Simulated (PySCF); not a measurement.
**Excited-state calculation of C2H10AsGaO**

- system: C2H10AsGaO
- method: TDA PBE0/def2-SVPD, vertical, gas phase, core orbitals frozen in the response (PySCF 2.14.0)

Some settings of this run were made unusual or wrong on purpose. The geometry comes from this level: GFN2-xTB.

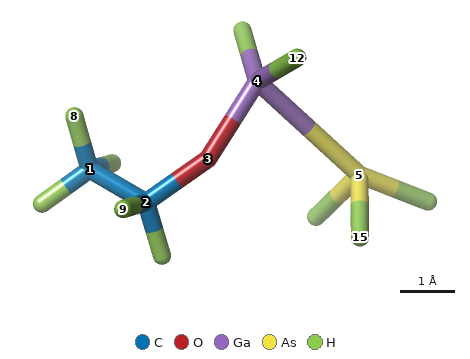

*The input geometry (stick view, seen at a tilt; atoms are numbered from 1 in the order of the input). Sticks mark near contacts.*

## The input
```
{"job": {"kind": "uv", "xc": "PBE0", "basis": "def2-SVPD", "nstates": 6, "ntriplets": 2, "tda": true, "scf": {"damp": 0.9, "max_cycle": 65}, "grid": 0}, "charge": 0, "multiplicity": 1}
C      2.055035    -0.165853    -1.098190
C      1.414707     0.705021    -0.025397
O      0.378130     0.029699     0.642631
Ga    -0.553012    -1.351618     1.079375
As    -2.715869     0.260874     0.385022
H      1.303735    -0.455720    -1.832294
H      2.857824     0.372054    -1.597095
H      2.456383    -1.069309    -0.637990
H      2.172233     1.007092     0.709209
H      0.999392     1.613475    -0.483523
H     -0.733041    -2.541268     0.099972
H     -0.777043    -1.445065     2.600460
H     -2.330543     0.748833    -0.969374
H     -4.138676     0.708927     0.135961
H     -2.393670     1.590850     0.969320
```

The first line tells a small driver script what to run in PySCF; the rest is the geometry in Å.

Machine: 1 CPU thread, shared host.

Run as:
```bash
OMP_NUM_THREADS=1 python <driver script> task.json out
```

## The program's output
```
final grid: 14336 points
cycle   1  E = -4316.6656438326  dE = -9.865e-01  |g| = 8.641e-01  |ddm| = 5.708e+00
cycle   2  E = -4316.2096098885  dE =  4.560e-01  |g| = 1.712e+00  |ddm| = 4.110e+00
cycle   3  E = -4316.7838511895  dE = -5.742e-01  |g| = 2.396e-01  |ddm| = 2.717e+00
cycle   4  E = -4316.7939317029  dE = -1.008e-02  |g| = 6.963e-02  |ddm| = 3.517e-01
cycle   5  E = -4316.7945636226  dE = -6.319e-04  |g| = 1.538e-02  |ddm| = 1.461e-01
cycle   6  E = -4316.7946006700  dE = -3.705e-05  |g| = 3.890e-03  |ddm| = 3.343e-02
cycle   7  E = -4316.7946039585  dE = -3.289e-06  |g| = 8.296e-04  |ddm| = 6.473e-03
cycle   8  E = -4316.7946041111  dE = -1.526e-07  |g| = 2.001e-04  |ddm| = 1.494e-03
cycle   9  E = -4316.7946041207  dE = -9.532e-09  |g| = 4.145e-05  |ddm| = 4.153e-04
cycle  10  E = -4316.7946041210  dE = -3.738e-10  |g| = 9.859e-06  |ddm| = 1.177e-04
converged SCF energy = -4316.7946041210

Static polarisability (au): isotropic 95.958, principal 83.846 93.601 110.427

Singlet excitations
state   eV       nm        f      main configurations
  1   5.1219    242.1   0.01305   H->L 0.95
  2   5.9040    210.0   0.16165   H-1->L 0.82
  3   5.9657    207.8   0.03119   H->L+1 0.83
  4   6.2571    198.1   0.03045   H->L+2 0.95
  5   6.3954    193.9   0.01088   H-1->L+1 0.89
  6   6.4095    193.4   0.00397   H->L+3 0.84

Triplet excitations (Tamm-Dancoff, eV): 4.8170 5.1252
```

## What the run reported

| quantity | value |
| --- | --- |
| outcome | converged |
| total energy | −4316.794604 hartree |
| HOMO | −7.06 eV |
| LUMO | −0.74 eV |
| dipole moment | 2.08 D |
| mean polarisability | 95.96 a.u. |
| lowest singlet excitation | 5.12 eV |
| wall time | 62 s |
| peak memory | 0.89 GiB |

## Diagnosis

Some settings of this run were drawn to be unusual or wrong; see grid = 0. It converged; results that depend on the unusual settings are not reference values. Spin–orbit coupling is left out, which matters for the heavy atoms.
